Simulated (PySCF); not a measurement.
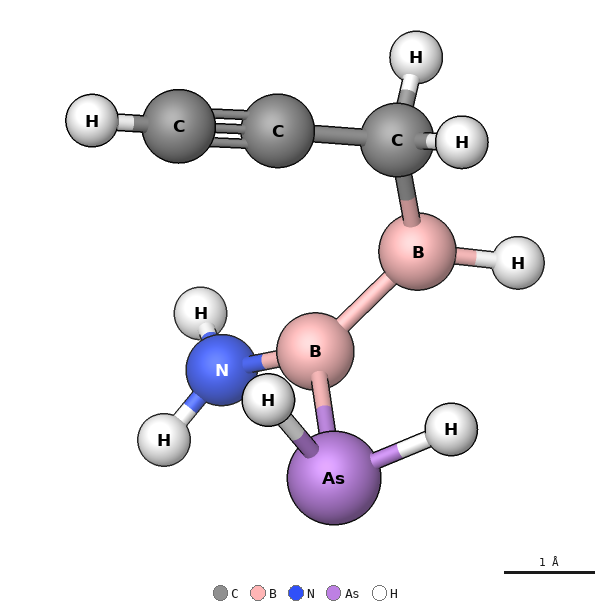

Multiple sticks mark multiple bonds (one Kekulé form).

The computed structure is the end point of a GFN2-xTB optimisation. No frequency run is at hand to confirm it as a minimum.

Question: What is the molecular formula?

Answer: C3H8AsB2N, 15 atoms: 3 carbon, 8 hydrogen, 1 arsenic, 2 boron and 1 nitrogen.

Question: Name some functional groups or characteristic bonds that it holds.

Answer: Among them: alkyne, B–H bond.

Question: Give a SMILES string for it.

Answer: C#CCBB(N)[AsH2]

More results for the same structure follow; atom numbers are the same in all pictures, views and colours differ.

## Shape

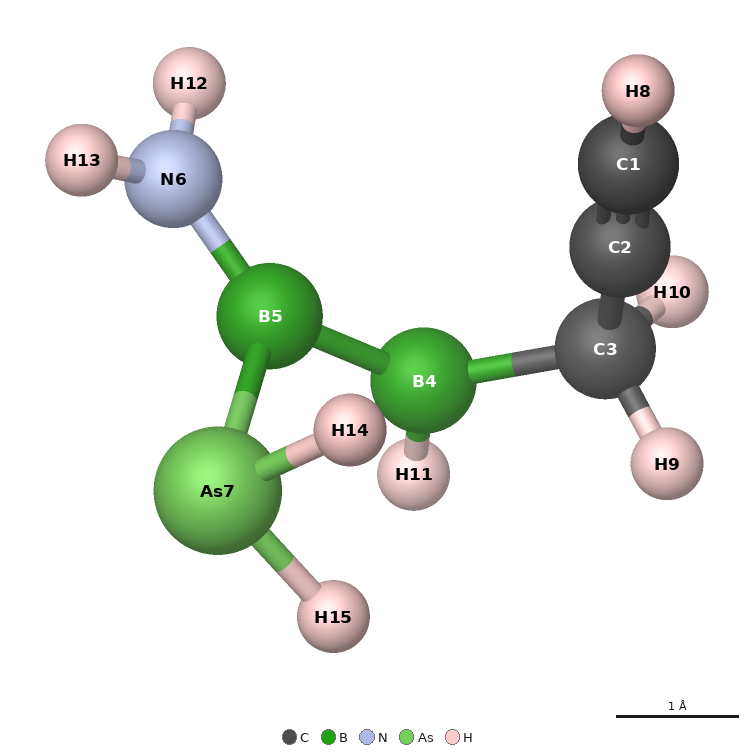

Atoms carry their numbers in the input. No frequency run is at hand to confirm it as a minimum.

Give these bond angles: C2–C1–H8, C2–C3–B4, C2–C3–H10, C3–B4–B5, B4–C3–H9, B4–C3–H10, B4–B5–As7, B5–B4–H11, B5–N6–H12, B5–N6–H13, B5–As7–H15, N6–B5–As7.

```tsv
angle	degrees
C2–C1–H8	178.9
C2–C3–B4	115.1
C2–C3–H10	108.5
C3–B4–B5	121.7
B4–C3–H9	110.4
B4–C3–H10	108.2
B4–B5–As7	107.0
B5–B4–H11	123.5
B5–N6–H12	123.8
B5–N6–H13	124.3
B5–As7–H15	95.7
N6–B5–As7	116.1
```

## Spin–spin coupling

No frequency run is at hand to confirm it as a minimum. Level of theory: B3LYP/pcJ-1 (pcSseg-1 on As) indirect spin-spin coupling, non-relativistic, gas phase (PySCF 2.14.0). Isotopes: 11B, 13C, 1H, 15N.

Give the spin–spin coupling constants of these pairs, with the number of bonds between them: B4/B5, B4/H11, N6/H12, B4/H10, B5/H12, B4/H15, B4/H12.

```tsv
pair	bonds apart	J (Hz)
B4, B5	1	93.1
B4, H11	1	120.5
N6, H12	1	−86.9
B4, H10	2	−5.0
B5, H12	2	5.3
B4, H15	3	3.9
B4, H12	3	3.8
```

## Electronic properties

No frequency run is at hand to confirm it as a minimum. Level of theory: B3LYP/pcJ-1 (pcSseg-1 on As), gas phase (PySCF 2.14.0).

Question: Estimate the LUMO energy (Kohn–Sham orbital).

Answer: −1.31 eV.

Question: What is the dipole moment?

Answer: 2.21 D.

Question: What is the HOMO energy (Kohn–Sham orbital)?

Answer: −6.54 eV.

## Quadrupole coupling

No frequency run is at hand to confirm it as a minimum. Electric field gradients from the ground-state density, B3LYP/pcJ-1 (pcSseg-1 on As) (PySCF 2.14.0), non-relativistic apart from any core potentials.

Give the largest field-gradient component, the quadrupole coupling constant and the asymmetry for 11B at B4 (Q = 40.59 mb), 11B at B5 (Q = 40.59 mb), 14N at N6 (Q = 20.44 mb), 75As at As7 (Q = 314 mb), 2H at H8 (Q = 2.86 mb), 2H at H9 (Q = 2.86 mb).

```json
{"atom": "B4", "V_zz (a.u.)": "0.577", "e²qQ/h (MHz)": "5.50", "η": "0.24"}
{"atom": "B5", "V_zz (a.u.)": "0.386", "e²qQ/h (MHz)": "3.68", "η": "0.63"}
{"atom": "N6", "V_zz (a.u.)": "−0.629", "e²qQ/h (MHz)": "−3.02", "η": "0.60"}
{"atom": "As7", "V_zz (a.u.)": "−1.798", "e²qQ/h (MHz)": "−132.6", "η": "0.72"}
{"atom": "H8", "V_zz (a.u.)": "0.387", "e²qQ/h (MHz)": "0.260", "η": "0.01"}
{"atom": "H9", "V_zz (a.u.)": "0.292", "e²qQ/h (MHz)": "0.196", "η": "0.05"}
```

The geometry is semi-empirical. Around As, B such bond lengths and angles can be off by a tenth of an ångström or more and by several degrees, and values that hang on the shape move with them.

Run time: the PySCF run behind this (15 atoms in its input) needed 2 min of wall time on one thread of Arm Neoverse V1, with a peak memory of 1.2 GiB. The host was shared with other jobs.
